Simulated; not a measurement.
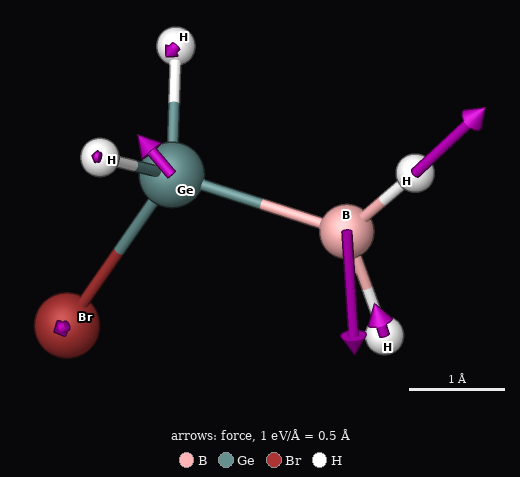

Starting geometry of BGeH4Br with the computed forces as purple arrows. A ball-and-stick model, seen at a tilt.

The run was meant to prepare an end point of a later path (hydrogen shift) calculation, from a guessed geometry; whether the relaxed structure still is that end point isn't judged here.

All numbers below come from RKS B3LYP/def2-SVP.

The input:
```yaml
crystal:
  periodic: [false, false, false]
  atoms:
    - { symbol: B, position_ang: [-0.9969, -0.1486, -0.6758] }
    - { symbol: Ge, position_ang: [0.6094, -0.1119, 0.4611] }
    - { symbol: Br, position_ang: [1.5649, 2.001, 0.3953] }
    - { symbol: H, position_ang: [-1.6187, -1.075, -0.7973] }
    - { symbol: H, position_ang: [-1.3657, 0.8742, -1.2713] }
    - { symbol: H, position_ang: [0.228, -0.4486, 1.9194] }
    - { symbol: H, position_ang: [1.6401, -1.1592, -0.0771] }
basis:
  gaussian: { orbitals: def2-SVP }
hamiltonian:
  xc: b3lyp
relax:
  f_tol: 0.02
  max_steps: 50
output:
  orbitals: {}
```

Command:
```bash
dft run input.yaml --threads 2 --pin off --max-ram 3072MiB --backend cpu --events-out ev --progress --plain --runs-dir out
```

### Is this structure relaxed? If not, where do the atoms go?

It isn't relaxed: the largest force vector, on B1, is 2.92 eV/Å. The final displacements follow the starting forces only in part (cosine between the two patterns 0.47). The largest move after the best rigid fit is that of Br3, 0.12 Å. Largest moves by element: Br 0.12 Å, H 0.11 Å, B 0.10 Å, Ge 0.01 Å. Near-neighbour distances that change, for instance: B1–Ge2 1.968 → 2.068 Å, B1–H4 1.122 → 1.206 Å, B1–H5 1.240 → 1.202 Å, Ge2–Br3 2.320 → 2.350 Å. Among the angles between lasting bonds that change: B1–Ge2–H7 109.0° → 112.6°, Ge2–B1–H4 122.0° → 118.6°, Br3–Ge2–H6 109.1° → 106.0°. The energy falls by 21.0 kJ/mol in 3 geometry steps. The largest force component goes from 2.7 to 0.018 eV/Å.

Cost: the B3LYP/def2-SVP relaxation behind this (7 atoms in its input) needed 9.8 s of wall time on 2 threads of Arm Neoverse V2, with a peak memory of 0.23 GiB. The host was shared, so the time is rough. The program was a development build.
